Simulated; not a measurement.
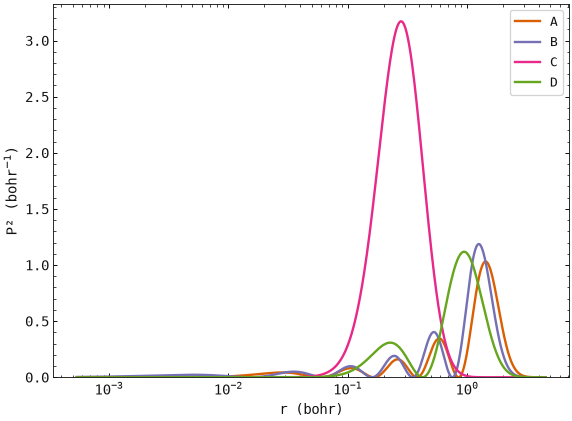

The neptunium ion Np¹⁰⁺ in the configuration [Xe] 4f14 5d10 5f1 6s2 6p2. Theory: scalar-relativistic Kohn-Sham, SCAN, spin-unpolarised, spherical densities, finite nucleus (computed with the in-house radial solver).

The plot shows the radial probability densities P² of 4f, 6s, 6p and 5f.

**Which curve belongs to which orbital?**

A is 6p; B is 6s; C is 4f; D is 5f. 4f: outer maximum at 0.281 bohr, ⟨r⟩ = 0.347 bohr, 0 nodes, eigenvalue −547.3 eV; 5f: outer maximum at 0.949 bohr, ⟨r⟩ = 1.09 bohr, 1 node, eigenvalue −136.9 eV; 6s: outer maximum at 1.26 bohr, ⟨r⟩ = 1.31 bohr, 5 nodes, eigenvalue −178.7 eV; 6p: outer maximum at 1.43 bohr, ⟨r⟩ = 1.49 bohr, 4 nodes, eigenvalue −145.1 eV.

The run behind this took 0.2 s of wall time on one thread (processor not recorded).
